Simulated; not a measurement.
**Ge$_{2}$H$_{4}$OF$_{2}$: molecular dynamics (part 1 of 3)**

The run: molecular dynamics of Ge$_{2}$H$_{4}$OF$_{2}$. Method and program: RKS PBE/def2-SVP.

It belongs to a series of runs on one base structure; here: dynamics from the start. Figures and captions count atoms from 1; the log counts them from 0 in places.

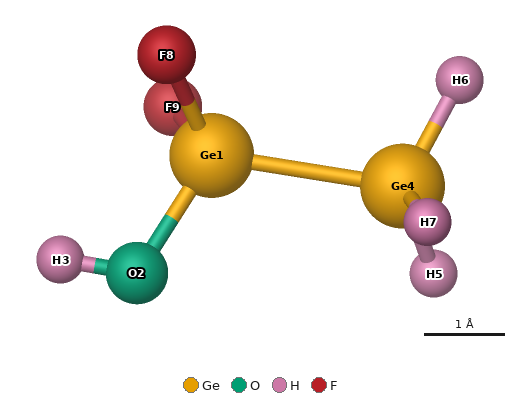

Fig. 1: The starting structure (ball-and-stick view, seen at a tilt; atoms are numbered from 1 in the order of the input). Sticks mark near contacts. Bond lengths as drawn: F–Ge 1.76 Å, Ge–Ge 2.43 Å, Ge–H 1.55 Å, Ge–O 1.78 Å and H–O 0.98 Å.

### The input
```yaml
crystal:
  periodic: [false, false, false]
  atoms:
    - { symbol: Ge, position_ang: [0.055265, 0.014363, 0.023399] }
    - { symbol: O, position_ang: [-0.022837, -0.368155, 1.758439] }
    - { symbol: H, position_ang: [-0.945464, -0.355834, 2.081899] }
    - { symbol: Ge, position_ang: [2.334862, -0.00281, -0.813566] }
    - { symbol: H, position_ang: [2.935065, -1.406168, -0.569] }
    - { symbol: H, position_ang: [2.286361, 0.316362, -2.325055] }
    - { symbol: H, position_ang: [3.130649, 1.078961, -0.048309] }
    - { symbol: F, position_ang: [-0.757032, 1.551924, -0.233351] }
    - { symbol: F, position_ang: [-0.992567, -1.110042, -0.829755] }
basis:
  gaussian: { orbitals: def2-SVP }
hamiltonian:
  xc: pbe
md:
  timestep: 0.25
  n_steps: 250
  ensemble: nvt_langevin
  temperature: 400.0
  initial_velocities: maxwell_boltzmann
  seed: 366261
  friction: 0.005
  temperature_schedule:
    - { n_steps: 62, end_temperature: 400.0 }
    - { n_steps: 188, end_temperature: 800.0 }
```

Hardware: 4 threads of Intel Xeon @ 2.50GHz (Skylake/Cascade Lake), 12 GiB of memory available, shared host.

Command:
```bash
dft run input.yaml --threads 4 --pin off --max-ram 5120MiB --backend cpu --events-out ev --progress --plain --runs-dir out
```

### What the program printed
```
Engine: dft, x86_64-unknown-linux-gnu
Functional definition: PBE
  parameter kappa = 0.804
  parameter beta = 0.06672455060314922
  exchange = pbe_x(kappa = kappa, mu = beta*pi^2/3)
  correlation = pbe_c(beta = beta)
1373 factors; their error is unknown
mean field evaluation 1: about -120531.9655 eV, gradient 7.5e1 eV
mean field evaluation 2: about -120481.6279 eV, gradient 1.7e2 eV
mean field evaluation 4: about -120540.2042 eV, gradient 1.8e1 eV
mean field evaluation 8: about -120540.7317 eV, gradient 2.2e-1 eV
mean field evaluation 16: about -120540.6420 eV, gradient 1.5e-4 eV
mean field -120540.64201732 eV, -4429.7868887548 hartree, gradient 4.7e-5 eV, S^2 0.000000; 0 other end points of the search recorded, 0 dependent functions left out
the calculation of the forces begins
reference -120540.64205416 eV, -4429.7868901088 hartree; 47, 47 occupied and 79, 79 virtual orbitals, 1373 factors
md step     0: t =     0.00 fs  T =   355.6 K (target 400.0 K)  F+E_penalty+E_count = -120540.64201732 eV  E_kin = 0.413632 eV  (27 SCF iters)
these checks for a lower state are left out or cut short: starts, cluster_reference, orbital_swaps, neighbouring_geometries, increment
1373 factors; their error is unknown
mean field -120540.64090353 eV, -4429.7868478239 hartree, gradient 5.9e-5 eV, S^2 0.000000; 0 other end points of the search recorded, 0 dependent functions left out
the calculation of the forces begins
reference -120540.64094037 eV, -4429.7868491775 hartree; 47, 47 occupied and 79, 79 virtual orbitals, 1373 factors
md step     1: t =     0.25 fs  T =   367.9 K (target 400.0 K)  F+E_penalty+E_count = -120540.64090353 eV  E_kin = 0.428028 eV  (27 SCF iters)
[... from here on the SCF iterations and repeated set-up lines of each step are left out, up to the last step ...]
md step     2: t =     0.50 fs  T =   355.5 K (target 400.0 K)  F+E_penalty+E_count = -120540.63717263 eV  E_kin = 0.413525 eV  (27 SCF iters)
md step     3: t =     0.75 fs  T =   361.3 K (target 400.0 K)  F+E_penalty+E_count = -120540.63090980 eV  E_kin = 0.420312 eV  (27 SCF iters)
md step     4: t =     1.00 fs  T =   346.2 K (target 400.0 K)  F+E_penalty+E_count = -120540.62241083 eV  E_kin = 0.402706 eV  (27 SCF iters)
md step     5: t =     1.25 fs  T =   336.1 K (target 400.0 K)  F+E_penalty+E_count = -120540.61260912 eV  E_kin = 0.390981 eV  (28 SCF iters)
md step     6: t =     1.50 fs  T =   329.3 K (target 400.0 K)  F+E_penalty+E_count = -120540.60194450 eV  E_kin = 0.383116 eV  (28 SCF iters)
md step     7: t =     1.75 fs  T =   322.4 K (target 400.0 K)  F+E_penalty+E_count = -120540.59086813 eV  E_kin = 0.375066 eV  (28 SCF iters)
md step     8: t =     2.00 fs  T =   307.3 K (target 400.0 K)  F+E_penalty+E_count = -120540.57976405 eV  E_kin = 0.357549 eV  (28 SCF iters)
md step     9: t =     2.25 fs  T =   299.8 K (target 400.0 K)  F+E_penalty+E_count = -120540.56910208 eV  E_kin = 0.348815 eV  (28 SCF iters)
md step    10: t =     2.50 fs  T =   286.2 K (target 400.0 K)  F+E_penalty+E_count = -120540.55940045 eV  E_kin = 0.332901 eV  (28 SCF iters)
md step    11: t =     2.75 fs  T =   277.1 K (target 400.0 K)  F+E_penalty+E_count = -120540.55093913 eV  E_kin = 0.322315 eV  (28 SCF iters)
md step    12: t =     3.00 fs  T =   272.7 K (target 400.0 K)  F+E_penalty+E_count = -120540.54386730 eV  E_kin = 0.317283 eV  (28 SCF iters)
md step    13: t =     3.25 fs  T =   275.6 K (target 400.0 K)  F+E_penalty+E_count = -120540.53799443 eV  E_kin = 0.320563 eV  (28 SCF iters)
md step    14: t =     3.50 fs  T =   264.7 K (target 400.0 K)  F+E_penalty+E_count = -120540.53341985 eV  E_kin = 0.307989 eV  (28 SCF iters)
md step    15: t =     3.75 fs  T =   250.0 K (target 400.0 K)  F+E_penalty+E_count = -120540.52995790 eV  E_kin = 0.290783 eV  (29 SCF iters)
md step    16: t =     4.00 fs  T =   237.6 K (target 400.0 K)  F+E_penalty+E_count = -120540.52728296 eV  E_kin = 0.276366 eV  (28 SCF iters)
md step    17: t =     4.25 fs  T =   241.4 K (target 400.0 K)  F+E_penalty+E_count = -120540.52531719 eV  E_kin = 0.280859 eV  (28 SCF iters)
md step    18: t =     4.50 fs  T =   239.2 K (target 400.0 K)  F+E_penalty+E_count = -120540.52418821 eV  E_kin = 0.278298 eV  (28 SCF iters)
md step    19: t =     4.75 fs  T =   237.1 K (target 400.0 K)  F+E_penalty+E_count = -120540.52362683 eV  E_kin = 0.275777 eV  (29 SCF iters)
md step    20: t =     5.00 fs  T =   232.2 K (target 400.0 K)  F+E_penalty+E_count = -120540.52322075 eV  E_kin = 0.270155 eV  (28 SCF iters)
md step    21: t =     5.25 fs  T =   232.4 K (target 400.0 K)  F+E_penalty+E_count = -120540.52271052 eV  E_kin = 0.270338 eV  (28 SCF iters)
md step    22: t =     5.50 fs  T =   238.5 K (target 400.0 K)  F+E_penalty+E_count = -120540.52198841 eV  E_kin = 0.277461 eV  (28 SCF iters)
md step    23: t =     5.75 fs  T =   234.0 K (target 400.0 K)  F+E_penalty+E_count = -120540.52128548 eV  E_kin = 0.272243 eV  (28 SCF iters)
md step    24: t =     6.00 fs  T =   231.7 K (target 400.0 K)  F+E_penalty+E_count = -120540.52042343 eV  E_kin = 0.269577 eV  (30 SCF iters)
md step    25: t =     6.25 fs  T =   231.2 K (target 400.0 K)  F+E_penalty+E_count = -120540.51912755 eV  E_kin = 0.268990 eV  (30 SCF iters)
md step    26: t =     6.50 fs  T =   230.4 K (target 400.0 K)  F+E_penalty+E_count = -120540.51723661 eV  E_kin = 0.268078 eV  (30 SCF iters)
md step    27: t =     6.75 fs  T =   223.2 K (target 400.0 K)  F+E_penalty+E_count = -120540.51474285 eV  E_kin = 0.259645 eV  (30 SCF iters)
md step    28: t =     7.00 fs  T =   218.5 K (target 400.0 K)  F+E_penalty+E_count = -120540.51149968 eV  E_kin = 0.254199 eV  (30 SCF iters)
md step    29: t =     7.25 fs  T =   216.3 K (target 400.0 K)  F+E_penalty+E_count = -120540.50762254 eV  E_kin = 0.251677 eV  (30 SCF iters)
md step    30: t =     7.50 fs  T =   217.1 K (target 400.0 K)  F+E_penalty+E_count = -120540.50336805 eV  E_kin = 0.252567 eV  (31 SCF iters)
md step    31: t =     7.75 fs  T =   210.4 K (target 400.0 K)  F+E_penalty+E_count = -120540.49867822 eV  E_kin = 0.244813 eV  (31 SCF iters)
md step    32: t =     8.00 fs  T =   209.9 K (target 400.0 K)  F+E_penalty+E_count = -120540.49346376 eV  E_kin = 0.244176 eV  (30 SCF iters)
md step    33: t =     8.25 fs  T =   203.9 K (target 400.0 K)  F+E_penalty+E_count = -120540.48761152 eV  E_kin = 0.237148 eV  (30 SCF iters)
md step    34: t =     8.50 fs  T =   201.2 K (target 400.0 K)  F+E_penalty+E_count = -120540.48113577 eV  E_kin = 0.234015 eV  (30 SCF iters)
md step    35: t =     8.75 fs  T =   190.0 K (target 400.0 K)  F+E_penalty+E_count = -120540.47418019 eV  E_kin = 0.221091 eV  (30 SCF iters)
md step    36: t =     9.00 fs  T =   191.5 K (target 400.0 K)  F+E_penalty+E_count = -120540.46713839 eV  E_kin = 0.222817 eV  (30 SCF iters)
md step    37: t =     9.25 fs  T =   183.6 K (target 400.0 K)  F+E_penalty+E_count = -120540.46034277 eV  E_kin = 0.213630 eV  (31 SCF iters)
md step    38: t =     9.50 fs  T =   181.9 K (target 400.0 K)  F+E_penalty+E_count = -120540.45359833 eV  E_kin = 0.211604 eV  (30 SCF iters)
md step    39: t =     9.75 fs  T =   182.1 K (target 400.0 K)  F+E_penalty+E_count = -120540.44683395 eV  E_kin = 0.211837 eV  (29 SCF iters)
md step    40: t =    10.00 fs  T =   181.5 K (target 400.0 K)  F+E_penalty+E_count = -120540.44016621 eV  E_kin = 0.211113 eV  (24 SCF iters)
md step    41: t =    10.25 fs  T =   185.4 K (target 400.0 K)  F+E_penalty+E_count = -120540.43361270 eV  E_kin = 0.215718 eV  (25 SCF iters)
md step    42: t =    10.50 fs  T =   177.8 K (target 400.0 K)  F+E_penalty+E_count = -120540.42766249 eV  E_kin = 0.206797 eV  (24 SCF iters)
md step    43: t =    10.75 fs  T =   180.8 K (target 400.0 K)  F+E_penalty+E_count = -120540.42259709 eV  E_kin = 0.210281 eV  (23 SCF iters)
md step    44: t =    11.00 fs  T =   175.4 K (target 400.0 K)  F+E_penalty+E_count = -120540.41891057 eV  E_kin = 0.204060 eV  (23 SCF iters)
md step    45: t =    11.25 fs  T =   171.3 K (target 400.0 K)  F+E_penalty+E_count = -120540.41679340 eV  E_kin = 0.199262 eV  (23 SCF iters)
md step    46: t =    11.50 fs  T =   175.5 K (target 400.0 K)  F+E_penalty+E_count = -120540.41615316 eV  E_kin = 0.204184 eV  (20 SCF iters)
md step    47: t =    11.75 fs  T =   177.1 K (target 400.0 K)  F+E_penalty+E_count = -120540.41701292 eV  E_kin = 0.206047 eV  (21 SCF iters)
md step    48: t =    12.00 fs  T =   183.5 K (target 400.0 K)  F+E_penalty+E_count = -120540.41933476 eV  E_kin = 0.213439 eV  (23 SCF iters)
md step    49: t =    12.25 fs  T =   187.3 K (target 400.0 K)  F+E_penalty+E_count = -120540.42309752 eV  E_kin = 0.217929 eV  (23 SCF iters)
md step    50: t =    12.50 fs  T =   190.0 K (target 400.0 K)  F+E_penalty+E_count = -120540.42765463 eV  E_kin = 0.221034 eV  (23 SCF iters)
md step    51: t =    12.75 fs  T =   200.3 K (target 400.0 K)  F+E_penalty+E_count = -120540.43305122 eV  E_kin = 0.233015 eV  (23 SCF iters)
md step    52: t =    13.00 fs  T =   202.7 K (target 400.0 K)  F+E_penalty+E_count = -120540.43940481 eV  E_kin = 0.235800 eV  (24 SCF iters)
md step    53: t =    13.25 fs  T =   208.8 K (target 400.0 K)  F+E_penalty+E_count = -120540.44652073 eV  E_kin = 0.242951 eV  (24 SCF iters)
md step    54: t =    13.50 fs  T =   208.5 K (target 400.0 K)  F+E_penalty+E_count = -120540.45403310 eV  E_kin = 0.242582 eV  (30 SCF iters)
md step    55: t =    13.75 fs  T =   216.5 K (target 400.0 K)  F+E_penalty+E_count = -120540.46146249 eV  E_kin = 0.251879 eV  (30 SCF iters)
md step    56: t =    14.00 fs  T =   229.0 K (target 400.0 K)  F+E_penalty+E_count = -120540.46852205 eV  E_kin = 0.266419 eV  (30 SCF iters)
md step    57: t =    14.25 fs  T =   232.2 K (target 400.0 K)  F+E_penalty+E_count = -120540.47515878 eV  E_kin = 0.270104 eV  (30 SCF iters)
md step    58: t =    14.50 fs  T =   236.0 K (target 400.0 K)  F+E_penalty+E_count = -120540.48149341 eV  E_kin = 0.274536 eV  (30 SCF iters)
md step    59: t =    14.75 fs  T =   242.4 K (target 400.0 K)  F+E_penalty+E_count = -120540.48754519 eV  E_kin = 0.281940 eV  (30 SCF iters)
md step    60: t =    15.00 fs  T =   251.9 K (target 400.0 K)  F+E_penalty+E_count = -120540.49358437 eV  E_kin = 0.293050 eV  (31 SCF iters)
md step    61: t =    15.25 fs  T =   270.0 K (target 400.0 K)  F+E_penalty+E_count = -120540.49953678 eV  E_kin = 0.314052 eV  (27 SCF iters)
md step    62: t =    15.50 fs  T =   271.5 K (target 400.0 K)  F+E_penalty+E_count = -120540.50506221 eV  E_kin = 0.315815 eV  (29 SCF iters)
md step    63: t =    15.75 fs  T =   282.6 K (target 401.1 K)  F+E_penalty+E_count = -120540.51027411 eV  E_kin = 0.328769 eV  (28 SCF iters)
md step    64: t =    16.00 fs  T =   285.3 K (target 403.2 K)  F+E_penalty+E_count = -120540.51522327 eV  E_kin = 0.331915 eV  (28 SCF iters)
md step    65: t =    16.25 fs  T =   294.2 K (target 405.3 K)  F+E_penalty+E_count = -120540.51969616 eV  E_kin = 0.342249 eV  (28 SCF iters)
md step    66: t =    16.50 fs  T =   313.1 K (target 407.4 K)  F+E_penalty+E_count = -120540.52364183 eV  E_kin = 0.364260 eV  (28 SCF iters)
md step    67: t =    16.75 fs  T =   310.4 K (target 409.6 K)  F+E_penalty+E_count = -120540.52698327 eV  E_kin = 0.361107 eV  (28 SCF iters)
md step    68: t =    17.00 fs  T =   299.7 K (target 411.7 K)  F+E_penalty+E_count = -120540.52972677 eV  E_kin = 0.348693 eV  (28 SCF iters)
md step    69: t =    17.25 fs  T =   309.2 K (target 413.8 K)  F+E_penalty+E_count = -120540.53183634 eV  E_kin = 0.359653 eV  (28 SCF iters)
md step    70: t =    17.50 fs  T =   309.5 K (target 416.0 K)  F+E_penalty+E_count = -120540.53299628 eV  E_kin = 0.360011 eV  (28 SCF iters)
md step    71: t =    17.75 fs  T =   314.6 K (target 418.1 K)  F+E_penalty+E_count = -120540.53309649 eV  E_kin = 0.365952 eV  (29 SCF iters)
md step    72: t =    18.00 fs  T =   314.9 K (target 420.2 K)  F+E_penalty+E_count = -120540.53214540 eV  E_kin = 0.366366 eV  (28 SCF iters)
md step    73: t =    18.25 fs  T =   325.1 K (target 422.3 K)  F+E_penalty+E_count = -120540.53047131 eV  E_kin = 0.378194 eV  (28 SCF iters)
md step    74: t =    18.50 fs  T =   309.9 K (target 424.5 K)  F+E_penalty+E_count = -120540.52829225 eV  E_kin = 0.360572 eV  (28 SCF iters)
md step    75: t =    18.75 fs  T =   314.7 K (target 426.6 K)  F+E_penalty+E_count = -120540.52573726 eV  E_kin = 0.366088 eV  (28 SCF iters)
md step    76: t =    19.00 fs  T =   319.9 K (target 428.7 K)  F+E_penalty+E_count = -120540.52335794 eV  E_kin = 0.372181 eV  (28 SCF iters)
md step    77: t =    19.25 fs  T =   321.4 K (target 430.9 K)  F+E_penalty+E_count = -120540.52191915 eV  E_kin = 0.373863 eV  (28 SCF iters)
md step    78: t =    19.50 fs  T =   327.4 K (target 433.0 K)  F+E_penalty+E_count = -120540.52157417 eV  E_kin = 0.380868 eV  (28 SCF iters)
md step    79: t =    19.75 fs  T =   318.1 K (target 435.1 K)  F+E_penalty+E_count = -120540.52218774 eV  E_kin = 0.370004 eV  (28 SCF iters)
md step    80: t =    20.00 fs  T =   321.9 K (target 437.2 K)  F+E_penalty+E_count = -120540.52386473 eV  E_kin = 0.374502 eV  (28 SCF iters)
md step    81: t =    20.25 fs  T =   324.1 K (target 439.4 K)  F+E_penalty+E_count = -120540.52670417 eV  E_kin = 0.377095 eV  (28 SCF iters)
md step    82: t =    20.50 fs  T =   324.0 K (target 441.5 K)  F+E_penalty+E_count = -120540.53091548 eV  E_kin = 0.376968 eV  (28 SCF iters)
md step    83: t =    20.75 fs  T =   325.3 K (target 443.6 K)  F+E_penalty+E_count = -120540.53657500 eV  E_kin = 0.378417 eV  (29 SCF iters)
md step    84: t =    21.00 fs  T =   329.7 K (target 445.7 K)  F+E_penalty+E_count = -120540.54353399 eV  E_kin = 0.383609 eV  (28 SCF iters)
md step    85: t =    21.25 fs  T =   324.7 K (target 447.9 K)  F+E_penalty+E_count = -120540.55097565 eV  E_kin = 0.377774 eV  (28 SCF iters)
md step    86: t =    21.50 fs  T =   329.4 K (target 450.0 K)  F+E_penalty+E_count = -120540.55809854 eV  E_kin = 0.383148 eV  (28 SCF iters)
md step    87: t =    21.75 fs  T =   340.9 K (target 452.1 K)  F+E_penalty+E_count = -120540.56458707 eV  E_kin = 0.396563 eV  (28 SCF iters)
md step    88: t =    22.00 fs  T =   347.0 K (target 454.3 K)  F+E_penalty+E_count = -120540.56975239 eV  E_kin = 0.403664 eV  (28 SCF iters)
md step    89: t =    22.25 fs  T =   341.8 K (target 456.4 K)  F+E_penalty+E_count = -120540.57306159 eV  E_kin = 0.397576 eV  (28 SCF iters)
md step    90: t =    22.50 fs  T =   345.8 K (target 458.5 K)  F+E_penalty+E_count = -120540.57447707 eV  E_kin = 0.402270 eV  (28 SCF iters)
md step    91: t =    22.75 fs  T =   341.3 K (target 460.6 K)  F+E_penalty+E_count = -120540.57397577 eV  E_kin = 0.397047 eV  (28 SCF iters)
md step    92: t =    23.00 fs  T =   331.6 K (target 462.8 K)  F+E_penalty+E_count = -120540.57158981 eV  E_kin = 0.385741 eV  (28 SCF iters)
md step    93: t =    23.25 fs  T =   321.5 K (target 464.9 K)  F+E_penalty+E_count = -120540.56742728 eV  E_kin = 0.373995 eV  (28 SCF iters)
md step    94: t =    23.50 fs  T =   320.4 K (target 467.0 K)  F+E_penalty+E_count = -120540.56176772 eV  E_kin = 0.372779 eV  (28 SCF iters)
md step    95: t =    23.75 fs  T =   315.9 K (target 469.1 K)  F+E_penalty+E_count = -120540.55464158 eV  E_kin = 0.367489 eV  (28 SCF iters)
md step    96: t =    24.00 fs  T =   300.9 K (target 471.3 K)  F+E_penalty+E_count = -120540.54626215 eV  E_kin = 0.350069 eV  (28 SCF iters)
md step    97: t =    24.25 fs  T =   295.3 K (target 473.4 K)  F+E_penalty+E_count = -120540.53697875 eV  E_kin = 0.343581 eV  (28 SCF iters)
md step    98: t =    24.50 fs  T =   296.6 K (target 475.5 K)  F+E_penalty+E_count = -120540.52729051 eV  E_kin = 0.345004 eV  (28 SCF iters)
md step    99: t =    24.75 fs  T =   277.4 K (target 477.7 K)  F+E_penalty+E_count = -120540.51763183 eV  E_kin = 0.322734 eV  (28 SCF iters)
md step   100: t =    25.00 fs  T =   255.4 K (target 479.8 K)  F+E_penalty+E_count = -120540.50825880 eV  E_kin = 0.297161 eV  (28 SCF iters)
md step   101: t =    25.25 fs  T =   250.2 K (target 481.9 K)  F+E_penalty+E_count = -120540.49906163 eV  E_kin = 0.291030 eV  (28 SCF iters)
md step   102: t =    25.50 fs  T =   246.6 K (target 484.0 K)  F+E_penalty+E_count = -120540.49008264 eV  E_kin = 0.286866 eV  (28 SCF iters)
md step   103: t =    25.75 fs  T =   239.0 K (target 486.2 K)  F+E_penalty+E_count = -120540.48159087 eV  E_kin = 0.277996 eV  (28 SCF iters)
md step   104: t =    26.00 fs  T =   223.9 K (target 488.3 K)  F+E_penalty+E_count = -120540.47383360 eV  E_kin = 0.260481 eV  (29 SCF iters)
md step   105: t =    26.25 fs  T =   224.0 K (target 490.4 K)  F+E_penalty+E_count = -120540.46652732 eV  E_kin = 0.260559 eV  (28 SCF iters)
md step   106: t =    26.50 fs  T =   232.2 K (target 492.6 K)  F+E_penalty+E_count = -120540.45928247 eV  E_kin = 0.270079 eV  (28 SCF iters)
md step   107: t =    26.75 fs  T =   226.4 K (target 494.7 K)  F+E_penalty+E_count = -120540.45205792 eV  E_kin = 0.263340 eV  (28 SCF iters)
md step   108: t =    27.00 fs  T =   218.5 K (target 496.8 K)  F+E_penalty+E_count = -120540.44489347 eV  E_kin = 0.254227 eV  (29 SCF iters)
md step   109: t =    27.25 fs  T =   211.7 K (target 498.9 K)  F+E_penalty+E_count = -120540.43780251 eV  E_kin = 0.246260 eV  (28 SCF iters)
md step   110: t =    27.50 fs  T =   202.2 K (target 501.1 K)  F+E_penalty+E_count = -120540.43069616 eV  E_kin = 0.235280 eV  (28 SCF iters)
md step   111: t =    27.75 fs  T =   193.8 K (target 503.2 K)  F+E_penalty+E_count = -120540.42423684 eV  E_kin = 0.225411 eV  (23 SCF iters)
md step   112: t =    28.00 fs  T =   189.0 K (target 505.3 K)  F+E_penalty+E_count = -120540.41898517 eV  E_kin = 0.219873 eV  (23 SCF iters)
md step   113: t =    28.25 fs  T =   190.1 K (target 507.4 K)  F+E_penalty+E_count = -120540.41517077 eV  E_kin = 0.221106 eV  (23 SCF iters)
md step   114: t =    28.50 fs  T =   182.4 K (target 509.6 K)  F+E_penalty+E_count = -120540.41279116 eV  E_kin = 0.212228 eV  (23 SCF iters)
md step   115: t =    28.75 fs  T =   187.4 K (target 511.7 K)  F+E_penalty+E_count = -120540.41163224 eV  E_kin = 0.217977 eV  (23 SCF iters)
md step   116: t =    29.00 fs  T =   180.4 K (target 513.8 K)  F+E_penalty+E_count = -120540.41195896 eV  E_kin = 0.209826 eV  (24 SCF iters)
md step   117: t =    29.25 fs  T =   181.2 K (target 516.0 K)  F+E_penalty+E_count = -120540.41385003 eV  E_kin = 0.210766 eV  (24 SCF iters)
md step   118: t =    29.50 fs  T =   189.4 K (target 518.1 K)  F+E_penalty+E_count = -120540.41672323 eV  E_kin = 0.220394 eV  (23 SCF iters)
md step   119: t =    29.75 fs  T =   198.5 K (target 520.2 K)  F+E_penalty+E_count = -120540.42040921 eV  E_kin = 0.230951 eV  (24 SCF iters)
md step   120: t =    30.00 fs  T =   196.6 K (target 522.3 K)  F+E_penalty+E_count = -120540.42474290 eV  E_kin = 0.228719 eV  (28 SCF iters)
md step   121: t =    30.25 fs  T =   203.8 K (target 524.5 K)  F+E_penalty+E_count = -120540.42936025 eV  E_kin = 0.237114 eV  (28 SCF iters)
md step   122: t =    30.50 fs  T =   204.9 K (target 526.6 K)  F+E_penalty+E_count = -120540.43379183 eV  E_kin = 0.238381 eV  (28 SCF iters)
md step   123: t =    30.75 fs  T =   210.8 K (target 528.7 K)  F+E_penalty+E_count = -120540.43776730 eV  E_kin = 0.245187 eV  (27 SCF iters)
md step   124: t =    31.00 fs  T =   212.9 K (target 530.9 K)  F+E_penalty+E_count = -120540.44121620 eV  E_kin = 0.247621 eV  (28 SCF iters)
```

Run time: the PBE/def2-SVP dynamics run behind this (9 atoms in its input) took 7.9 min on 4 threads of Intel Xeon Platinum 8259CL (Skylake/Cascade Lake). The machine was shared, and the program was a development build.
